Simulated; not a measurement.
# Scatterers in a linear Cu chain

Aim: how strongly do single defects scatter electrons in this chain?

Method: DFT RPBE, plane waves, PAW; relaxation of a chain's period, in the first sound run; inputs show where later runs differ.

**1. The structure**

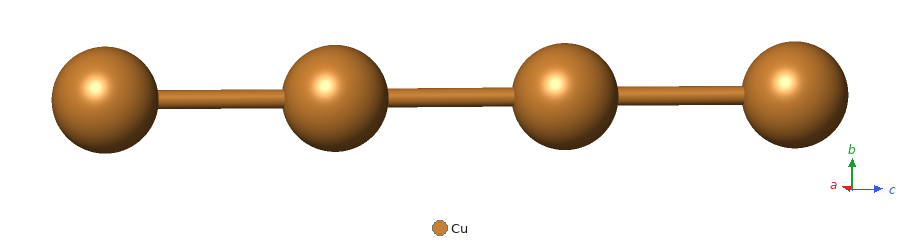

The starting structure, seen from the side, with the c axis across the page (copper orange). 1×1×3 cells are drawn. Some periodic images of atoms are drawn too.

The cell holds 1 atom: 1 Cu. Cell: a = 7.500 Å, b = 7.500 Å, c = 2.455 Å, α = 90.0°, β = 90.0°, γ = 90.0°. Vacuum lies along a and b. The structure's axis is c.

**2. Relaxing the period**

Band widths follow the bond lengths, so the chain is relaxed first. The atoms and the third cell vector are free; the box across stays fixed as vacuum. Moments are seeded so that a magnetic state can form if it lies lower. A Fermi-Dirac smearing is set since the result may be a metal. The pressure printed is a third of the stress's trace over the whole box, vacuum included; only the stress along the axis is relaxed.

Input file input.yaml:

```yaml
crystal:
  lattice:
    - [7.5, 0.0, 0.0]
    - [0.0, 7.5, 0.0]
    - [0.0, 0.0, 2.4552]
  atoms:
    - { symbol: Cu, position: [0.5, 0.5, 0.0], spin: 0.5 }
magnetization:
  spin_polarized: true
kpoints:
  mp_grid: { grid: [1, 1, 33] }
scf:
  occupations: { method: fermi_dirac, width: 0.05 }
hamiltonian:
  xc: rpbe
relax:
  cell: { fix: [a, b, alpha, beta, gamma] }
  max_steps: 60
```

The run is started by

```sh
$ dft run input.yaml --threads 4 --pin off --max-ram 8192MiB --backend cpu --events-out ev --progress --plain --runs-dir out
```

Numbers of over 12 decimals in the logs are rounded to 6 here.

What it wrote:

```text
Engine: dft, aarch64-unknown-linux-gnu
Pseudopotentials: kind: paw
Pseudopotential: Cu, paw, valence charge 19, recommended cutoff 420 eV (normal), Cu.paw
Functional definition: RPBE
  parameter kappa = 0.804
  parameter beta = 0.066725
  exchange = rpbe_x(kappa = kappa, mu = beta*pi^2/3)
  correlation = pbe_c(beta = beta)
Crystal: 1 atoms, lattice volume = 138.105 Å³
Basis set: ecut = 420 eV, 2681 PW (Γ), exchange–correlation on 108×108×36 points (8 copies of the dense FFT grid, shifted against one another)
Bands: 14, of which v1, the nominal top of the filled ones, is band 10 counted from 1 (9 counted from 0)
Symmetry: 16 space group operations
Space group: P4/mmm (ITA 123), of the structure as read, at distance tolerance 5.2e-5 Å
Magnetic group: BNS 123.339 (UNI 999), of the structure as read, at distance tolerance 5.2e-5 Å
k-points: 17 of 33
Non-local potential: Cu, projectors of the file, l = 0: 3, l = 1: 2, l = 2: 3, l = 3: 1
PAW form: soft (Blöchl's): semilocal exchange-correlation on the pseudo side does not see the compensation charge
PAW frozen core: Cu, regenerated for the run's functional, and the local potential with it (the file was generated under x = pbe(κ = 0.804, μ = 0.219515), c = pbe(β = 0.066725))
PAW one-centre angular grid: Cu, 590 points (default); XC on 64 Gauss nodes
Initial density: superposition of atomic densities (neutral atoms: chi_scale 0, normalization atom)
Starting moments: Σ|m| = 0.5 μB on 1 of 1 site
Initial wavefunctions: pseudopotential atomic-orbital guess
Functional: x = rpbe, c = pbe(β = 0.066725)
SCF iter   1: F=—  HF=-6628.742014 eV  |F-HF|=—  |Δ(HF+E_count)|=         —  Δρ=2.64e-2 (↑2.64e-2 ↓1.34e-2)  dr2=1.32e0  dr2_m=7.68e-2  M=0.274 μB ∫|m|=0.304 μB  β_m=0.30  ethr=3.10e-3  ⟨swp⟩=4.9  Hψ=2675  notcnv=0
preconditioner: auto → LDOS  [metal: Δε(μ)=0.056 eV  Ē_g=5.966 eV  σ=0.050 eV  W_gap=0.26  n_scr=20 (ndim 8)  ℏωp=10.5 eV  f_vac=0.741  D(μ)=2.52/eV (n_scr^D=12)]
spin=Collinear: LDOS preconditioning applied to the charge; magnetization (m = ρ↑ − ρ↓) channel mixes plain (no charge-response kernel on spin).
SCF iter   2: F=—  HF=-6628.609245 eV  |F-HF|=—  |Δ(HF+E_count)|=   1.33e-1  Δρ=1.53e-2 (↑1.53e-2 ↓8.01e-3)  dr2=8.63e-2  dr2_m=1.62e-1  M=0.147 μB ∫|m|=0.166 μB  β_m=0.30  ethr=3.10e-3  ⟨swp⟩=2.7  Hψ=1063  notcnv=0  defer=7
preconditioner: auto → Resta (q_TF=auto, 1.960 Å⁻¹)  ε∞=3.7  [insulator: Δε(μ)=0.221 eV  Ē_g=6.415 eV  σ=0.050 eV  W_gap=0.52  n_scr=20 (ndim 8)  ℏωp=10.5 eV  f_vac=0.746  D(μ)=2.14/eV (n_scr^D=8)  ε∞_Penn≈3.7  vacuum switching on, ρ_ref=3.0e-3 e/Å³]
spin=Collinear: Resta preconditioning applied to the charge; magnetization (m = ρ↑ − ρ↓) channel mixes plain (no charge-response kernel on spin).
SCF iter   3: F=—  HF=-6628.616999 eV  |F-HF|=—  |Δ(HF+E_count)|=   7.75e-3  Δρ=1.16e-2 (↑1.16e-2 ↓6.24e-3)  dr2=4.66e-2  dr2_m=9.68e-2  M=0.136 μB ∫|m|=0.148 μB  β_m=0.30  ethr=4.54e-4  ⟨swp⟩=1.1  Hψ=472  notcnv=0  defer=7
SCF iter   4: F=—  HF=-6628.626796 eV  |F-HF|=—  |Δ(HF+E_count)|=   9.80e-3  Δρ=9.22e-3 (↑7.41e-3 ↓9.22e-3)  dr2=3.27e-3  dr2_m=8.69e-2  M=0.090 μB ∫|m|=0.100 μB  β_m=0.30  ethr=2.46e-4  ⟨swp⟩=2.0  Hψ=642  notcnv=0  defer=7
SCF iter   5: F=—  HF=-6628.636965 eV  |F-HF|=—  |Δ(HF+E_count)|=   1.02e-2  Δρ=7.45e-3 (↑5.61e-3 ↓7.45e-3)  dr2=2.84e-3  dr2_m=5.38e-2  M=0.074 μB ∫|m|=0.085 μB  β_m=0.30  ethr=1.72e-5  ⟨swp⟩=2.2  Hψ=800  notcnv=0  defer=7
SCF iter   6: F=—  HF=-6628.640037 eV  |F-HF|=—  |Δ(HF+E_count)|=   3.07e-3  Δρ=5.46e-3 (↑4.40e-3 ↓5.46e-3)  dr2=1.12e-3  dr2_m=3.07e-2  M=0.067 μB ∫|m|=0.077 μB  β_m=0.30  ethr=1.50e-5  ⟨swp⟩=2.0  Hψ=737  notcnv=0  defer=7
SCF iter   7: F=—  HF=-6628.641453 eV  |F-HF|=—  |Δ(HF+E_count)|=   1.42e-3  Δρ=3.64e-3 (↑3.64e-3 ↓3.56e-3)  dr2=6.75e-6  dr2_m=1.64e-2  M=0.065 μB ∫|m|=0.074 μB  β_m=0.30  ethr=5.87e-6  ⟨swp⟩=2.0  Hψ=746  notcnv=0  defer=7
Mixer restart at iter 7: flushing history
spin-set hold released at iteration 7 (site moments contracting): the magnetisation degrees of freedom join the quasi-Newton model from the next iteration; the mixer history was flushed
SCF iter   8: F=—  HF=-6628.642379 eV  |F-HF|=—  |Δ(HF+E_count)|=   9.25e-4  Δρ=3.25e-3 (↑2.70e-3 ↓3.25e-3)  dr2=2.85e-4  dr2_m=1.12e-2  M=0.056 μB ∫|m|=0.064 μB  β_m=0.51  ethr=3.55e-8  ⟨swp⟩=2.1  Hψ=853  notcnv=0  defer=7
SCF iter   9: F=—  HF=-6628.649893 eV  |F-HF|=—  |Δ(HF+E_count)|=   7.51e-3  Δρ=3.85e-3 (↑3.60e-3 ↓3.85e-3)  dr2=4.67e-2  dr2_m=3.20e-5  M=0.053 μB ∫|m|=0.056 μB  β_m=0.24  ethr=3.55e-8  ⟨swp⟩=4.1  Hψ=1404  notcnv=0  defer=7  recentre
SCF iter  10: F=—  HF=-6628.643787 eV  |F-HF|=—  |Δ(HF+E_count)|=   6.11e-3  Δρ=1.23e-3 (↑1.23e-3 ↓1.17e-3)  dr2=4.71e-6  dr2_m=1.82e-3  M=0.039 μB ∫|m|=0.045 μB  β_m=0.59  ethr=3.55e-8  ⟨swp⟩=4.1  Hψ=1434  notcnv=0  defer=7
SCF iter  11: F=—  HF=-6628.644192 eV  |F-HF|=—  |Δ(HF+E_count)|=   4.06e-4  Δρ=3.84e-4 (↑3.84e-4 ↓3.03e-4)  dr2=5.10e-6  dr2_m=1.49e-4  M=0.019 μB ∫|m|=0.022 μB  β_m=0.79  ethr=2.48e-8  ⟨swp⟩=2.8  Hψ=1048  notcnv=0  defer=7
SCF iter  12: F=—  HF=-6628.644285 eV  |F-HF|=—  |Δ(HF+E_count)|=   9.23e-5  Δρ=2.19e-4 (↑2.19e-4 ↓6.36e-5)  dr2=6.53e-5  dr2_m=8.98e-6  M=0.007 μB ∫|m|=0.008 μB  β_m=0.90  ethr=2.48e-8  ⟨swp⟩=2.2  Hψ=904  notcnv=0  defer=7
SCF iter  13: F=—  HF=-6628.644273 eV  |F-HF|=—  |Δ(HF+E_count)|=   1.18e-5  Δρ=1.00e-5 (↑8.95e-6 ↓1.00e-5)  dr2=1.79e-7  dr2_m=5.53e-8  M=-0.000 μB ∫|m|=0.000 μB  β_m=0.95  ethr=2.48e-8  ⟨swp⟩=2.1  Hψ=913  notcnv=0  defer=7
SCF iter  14: F=—  HF=-6628.644273 eV  |F-HF|=—  |Δ(HF+E_count)|=   5.71e-8  Δρ=1.85e-5 (↑2.65e-6 ↓1.85e-5)  dr2=2.29e-7  dr2_m=1.39e-7  M=0.001 μB ∫|m|=0.001 μB  β_m=0.95  ethr=5.26e-10  ⟨swp⟩=4.0  Hψ=1391  notcnv=0
SCF iter  15: F=—  HF=-6628.644273 eV  |F-HF|=—  |Δ(HF+E_count)|=   4.66e-8  Δρ=4.88e-6 (↑2.91e-6 ↓4.88e-6)  dr2=3.51e-9  dr2_m=1.91e-8  M=0.000 μB ∫|m|=0.000 μB  β_m=0.96  ethr=5.26e-10  ⟨swp⟩=2.0  Hψ=1488  notcnv=0
SCF iter  16: F=—  HF=-6628.644273 eV  |F-HF|=—  |Δ(HF+E_count)|=   9.96e-9  Δρ=2.47e-6 (↑2.47e-6 ↓6.54e-7)  dr2=3.04e-9  dr2_m=3.03e-9  M=0.000 μB ∫|m|=0.000 μB  β_m=0.98  ethr=1.84e-11  ⟨swp⟩=3.0  Hψ=1181  notcnv=0
SCF iter  17: F=—  HF=-6628.644273 eV  |F-HF|=—  |Δ(HF+E_count)|=   1.21e-9  Δρ=3.79e-7 (↑3.79e-7 ↓8.00e-8)  dr2=9.18e-11  dr2_m=6.35e-11  M=0.000 μB ∫|m|=0.000 μB  β_m=0.99  ethr=1.60e-11  ⟨swp⟩=2.6  Hψ=1034  notcnv=0
SCF iter  18: F=-6628.644273 eV  HF=-6628.644273 eV  |F-HF|=7.73e-11  |Δ(HF+E_count)|=  1.55e-11  Δρ=1.51e-8 (↑1.51e-8 ↓1.14e-8)  dr2=7.95e-14  dr2_m=2.13e-13  M=0.000 μB ∫|m|=0.000 μB  ethr=1.00e-12  ⟨swp⟩=2.1  Hψ=850  notcnv=0
[...]
iter 10 did not close the SCF: its close was put off for a magnetic moment that had not settled (scf_convergence_deferred on its scf_iter line)
SCF iter  10: F=-6628.668651 eV  HF=-6628.668651 eV  |F-HF|=1.49e-9  |Δ(HF+E_count)|=   1.90e-8  Δρ=6.76e-7 (↑2.49e-7 ↓6.76e-7)  dr2=6.76e-10  dr2_m=8.36e-11  M=0.000 μB ∫|m|=0.000 μB  β_m=0.98  ethr=1.81e-10  ⟨swp⟩=2.3  Hψ=1521  notcnv=0
SCF iter  11: F=-6628.668651 eV  HF=-6628.668651 eV  |F-HF|=1.00e-10  |Δ(HF+E_count)|=  7.08e-10  Δρ=7.78e-8 (↑6.10e-8 ↓7.78e-8)  dr2=1.23e-11  dr2_m=2.32e-12  M=-0.000 μB ∫|m|=0.000 μB  ethr=3.56e-12  ⟨swp⟩=1.3  Hψ=1255  notcnv=0
the starting moments were not kept: the SCF closed with an absolute magnetisation of 6.3e-6 μB, where they sum to 0.5 μB in size (1 site). That is at most 0.1 of that sum. Measured as dr2_m measures the in/out step, that magnetisation stands 4.6e-11 eV from none, at or under the dr2_threshold of 1.0e-7 eV: it is no larger than a step whose dr2_m would equal this threshold.
SCF 3 converged in 11 iterations: F = -6628.668651 eV  dr2 = 1.23e-11
relax step   3: F+E_penalty+E_count = -6628.66865060 eV  Δ(F+E_penalty+E_count) = -1.122e-2 eV  max|allowed force component| = 0.000e0 eV/Å  Δτ_max = 0.0000 Å  P = +0.033 GPa  Ω = 130.631 Å³  energy of the carried Pulay correction = +8.120e-4 eV  fix = [a, b, alpha, beta, gamma]  reactions: a -0.118, b -0.118 GPa  (11 SCF iters, dr2 threshold 1.00e-7 eV, accepted)
[...]
relax step   4: F+E_penalty+E_count = -6628.66983297 eV  Δ(F+E_penalty+E_count) = -1.182e-3 eV  max|allowed force component| = 0.000e0 eV/Å  Δτ_max = 0.0000 Å  P = -0.074 GPa  Ω = 131.863 Å³  energy of the carried Pulay correction = +6.764e-4 eV  fix = [a, b, alpha, beta, gamma]  reactions: a -0.118, b -0.118 GPa  (10 SCF iters, dr2 threshold 1.00e-7 eV, accepted)
Basis set: ecut = 420 eV, 2551 PW (Γ), exchange–correlation on 108×108×32 points (8 copies of the dense FFT grid, shifted against one another)
Initial wavefunctions: pseudopotential atomic-orbital guess (no wavefunctions were taken with the density)
iter 1 solved again at ethr=1.68e-7 eV; its pass at ethr=3.10e-3 eV (dr2=3.20e-5 eV) is discarded
SCF iter   1: F=—  HF=-6628.669052 eV  |F-HF|=—  |Δ(HF+E_count)|=         —  Δρ=3.60e-5 (↑3.60e-5 ↓3.60e-5)  dr2=1.16e-6  dr2_m=6.58e-13  M=0.000 μB ∫|m|=0.000 μB  β_m=0.30  ethr=1.68e-7  ⟨swp⟩=3.1  Hψ=4018  notcnv=0
preconditioner: auto → Resta (q_TF=auto, 1.975 Å⁻¹)  ε∞=3.5  [insulator: Δε(μ)=0.152 eV  Ē_g=6.717 eV  σ=0.050 eV  W_gap=0.63  n_scr=20 (ndim 8)  ℏωp=10.7 eV  f_vac=0.754  D(μ)=1.52/eV (n_scr^D=8)  ε∞_Penn≈3.5  vacuum switching on, ρ_ref=3.3e-3 e/Å³]
spin=Collinear: Resta preconditioning applied to the charge; magnetization (m = ρ↑ − ρ↓) channel mixes plain (no charge-response kernel on spin).
SCF iter   2: F=—  HF=-6628.669057 eV  |F-HF|=—  |Δ(HF+E_count)|=   5.25e-6  Δρ=5.04e-5 (↑5.04e-5 ↓5.04e-5)  dr2=7.09e-6  dr2_m=4.16e-13  M=0.000 μB ∫|m|=0.000 μB  β_m=0.30  ethr=6.09e-9  ⟨swp⟩=2.0  Hψ=760  notcnv=0
SCF iter   3: F=—  HF=-6628.669058 eV  |F-HF|=—  |Δ(HF+E_count)|=   6.76e-7  Δρ=1.89e-5 (↑1.89e-5 ↓1.89e-5)  dr2=2.49e-7  dr2_m=2.92e-13  M=0.000 μB ∫|m|=0.000 μB  β_m=0.22  ethr=6.09e-9  ⟨swp⟩=2.0  Hψ=664  notcnv=0
SCF iter   4: F=—  HF=-6628.669058 eV  |F-HF|=—  |Δ(HF+E_count)|=   6.07e-7  Δρ=9.00e-6 (↑9.00e-6 ↓9.00e-6)  dr2=6.06e-8  dr2_m=1.52e-13  M=0.000 μB ∫|m|=0.000 μB  β_m=0.68  ethr=1.31e-9  ⟨swp⟩=2.9  Hψ=809  notcnv=0
SCF iter   5: F=—  HF=-6628.669058 eV  |F-HF|=—  |Δ(HF+E_count)|=   2.02e-7  Δρ=2.83e-6 (↑2.81e-6 ↓2.83e-6)  dr2=2.39e-8  dr2_m=9.12e-14  M=0.000 μB ∫|m|=0.000 μB  β_m=0.84  ethr=3.19e-10  ⟨swp⟩=2.0  Hψ=770  notcnv=0
SCF iter   6: F=—  HF=-6628.669058 eV  |F-HF|=—  |Δ(HF+E_count)|=   4.67e-9  Δρ=2.70e-7 (↑2.70e-7 ↓2.59e-7)  dr2=1.46e-10  dr2_m=6.13e-14  M=0.000 μB ∫|m|=0.000 μB  β_m=0.87  ethr=1.26e-10  ⟨swp⟩=2.5  Hψ=648  notcnv=0
SCF iter   7: F=—  HF=-6628.669058 eV  |F-HF|=—  |Δ(HF+E_count)|=   6.14e-8  Δρ=7.59e-8 (↑7.59e-8 ↓6.43e-8)  dr2=1.29e-11  dr2_m=5.09e-14  M=0.000 μB ∫|m|=0.000 μB  β_m=0.94  ethr=1.00e-12  ⟨swp⟩=2.1  Hψ=602  notcnv=0
SCF iter   8: F=-6628.669058 eV  HF=-6628.669058 eV  |F-HF|=4.55e-12  |Δ(HF+E_count)|=  1.82e-12  Δρ=1.37e-8 (↑3.70e-9 ↓1.37e-8)  dr2=3.16e-13  dr2_m=3.66e-14  M=0.000 μB ∫|m|=0.000 μB  ethr=1.00e-12  ⟨swp⟩=4.1  Hψ=1553  notcnv=0
the starting moments were not kept: the SCF closed with an absolute magnetisation of 5.9e-7 μB, where they sum to 0.5 μB in size (1 site). That is at most 0.1 of that sum. Measured as dr2_m measures the in/out step, that magnetisation stands 9.4e-13 eV from none, at or under the dr2_threshold of 1.0e-11 eV: it is no larger than a step whose dr2_m would equal this threshold.
SCF 5 converged in 8 iterations: F = -6628.669058 eV  dr2 = 3.16e-13
relax step   5: F+E_penalty+E_count = -6628.66905829 eV  Δ(F+E_penalty+E_count) = +7.747e-4 eV  max|allowed force component| = 0.000e0 eV/Å  Δτ_max = 0.0000 Å  P = -0.072 GPa  Ω = 131.863 Å³  fix = [a, b, alpha, beta, gamma]  reactions: a -0.116, b -0.116 GPa  stress off target by 1.63e-2 GPa on what of the cell is left free  SCF on the basis re-selected at this cell (its energy is not comparable with the rows above)  (8 SCF iters)
basis re-selected at this cell: Δ(F+E_penalty+E_count) = +7.747e-4 eV, ΔP = +0.002 GPa vs the last step (what re-selecting the basis moved, of the pressure what is left beyond the Pulay correction that the steps carried, after the strain that the cell walked since its last selection, with what the two solves' SCF thresholds leave and, on support functions, any second-order correction that the steps lacked; it is no measure of the basis error at this ecutwfc). The dense FFT grid was sized anew with the basis: this SCF ran on 54×54×16 points, the steps before it on 54×54×18, so part of this shift can come from that change (see relax.cell in the input reference). [rest of the remark cut]
SCF converged after 8 iterations
Magnetization: 0.0000 μB (9.5000 up, 9.5000 down)
Absolute magnetization: 0.0000 μB (∫|ρ↑−ρ↓|, with the PAW one-centre terms)
Spin contamination: 0.0000 ħ² per cell (⟨S²⟩ above its minimum at these occupations)
Per-site moments (μB) at R_I (Å): [(5.652006452166523e-7, 0.966999)]
Free energy (F): -6628.669058 eV
Harris-Foulkes:  -6628.669058 eV  (|F-HF|=4.55e-12)
Internal energy: -6628.654876 eV  (E = F + TS)
E sigma→0 (E₀):  -6628.661967 eV
Entropy (-TS):   -0.014182 eV (-14.182 meV/atom)
Fermi energy:    -3.149002 eV
--- Per-component energies (eV) ---
  E_band       = -699.327956
  E_kinetic    = 299.794886
  E_local      = -9142.248436  (includes V_loc(G=0)·N_el)
  E_nonlocal   = 401.722350
  E_hartree    = 4162.087917
  E_xc         = -86.040357
  E_vxc        = -110.226611  (∫ρ·V_xc dr)
  E_paw        = -1679.577576  (= ΣΔE_a)
  E_vpaw       = -472.546208  (= ΣTr[D̂ρ^β])
  E_aug_tail   = 0.000293  (compensation charges beyond the density's cutoff)
  E_ewald      = -584.351691
  E_core_change = -0.042261  (= ΣΔE_core)
  E_smearing   = -0.014182  (= −TS)
  E_closure    = 0.000000  (closes the sum)
  Σ components = -6628.669058   (vs F -6628.669058, Δ=0.00e0)
--- Forces (eV/Å), atoms counted from 1 ---
  atom   1  Cu     0.00000000    -0.00000000     0.00000000
  max |Σ_I F_I| component: 2.52e-29 eV/Å
--- Stress (GPa, compression-positive) ---
       -0.116002       0.000000       0.000000
        0.000000      -0.116002       0.000000
        0.000000       0.000000       0.016279
  P = ⅓ Tr σ = -0.0719 GPa (-0.719 kbar)
--- Relaxed structure (4 steps of the walk, 4 accepted, 1 SCFs on fresh bases) ---
  F+E_penalty+E_count = -6628.66905829 eV   max|allowed force component| = 0.000e0 eV/Å   (the final SCF, on the basis selected at the relaxed cell)
  cell:  # Å, volume = 131.8634 Å³
    - [7.5, 0.0, 0.0]
    - [0.0, 7.5, 0.0]
    - [0.0, 0.0, 2.344239]
  atoms:
    - { symbol: Cu, position: [0.5, 0.5, 0.0] }
```

It took 15 s on 4 threads of Arm Neoverse N1, shared host; peak memory 0.4 GiB.

Relaxation path:

| step | energy less that of the first step (eV) | largest force component (eV/Å) | pressure (GPa) | volume (Å³) |
| --- | --- | --- | --- | --- |
| 1 | 0.0000 | 0.0000 | -0.47 | 138.10 |
| 2 | -0.0132 | 0.0000 | -0.37 | 136.09 |
| 3 | -0.0244 | 0.0000 | 0.03 | 130.63 |
| 4 | -0.0256 | 0.0000 | -0.07 | 131.86 |
| 5* | -0.0248 | 0.0000 | -0.07 | 131.86 |

Relaxation steps marked * repeat the geometry before them on a plane-wave basis chosen anew for their cell, so energy and pressure can jump there.

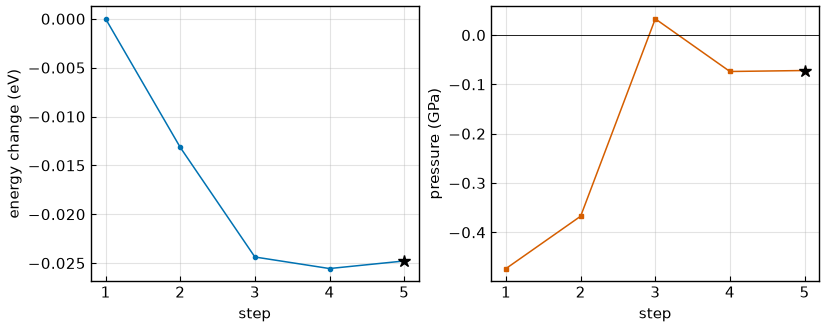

Energy and pressure along the relaxation. Stars mark steps on a basis chosen anew.

| cell as run | before | after | change |
| --- | --- | --- | --- |
| c (Å) | 2.455 | 2.344 | -4.5 % |

The relaxed structure:

```xyz
1
Lattice="7.5000 0.0000 0.0000 0.0000 7.5000 0.0000 0.0000 0.0000 2.3442" Properties=species:S:1:pos:R:3
Cu    3.7500    3.7500    0.0000
```

Numbers from this step:

```yaml
energy_at_zero_smearing: -6628.6620 eV
cell_length_along_the_wire: 2.344 Å
```

The cell's length comes to 2.344 Å with no moment.

(Part 1 of 6 ends here.)

[Logs are printed without paths, hosts, clocks, repeated set-up lines and the standing remarks that a program may print on its own settings, such as how far it seeks lower states.]

[Hosts, paths, dates, database ids (printed as entryN), source tags and the programs' standing remarks are cut or masked in the printed files.]
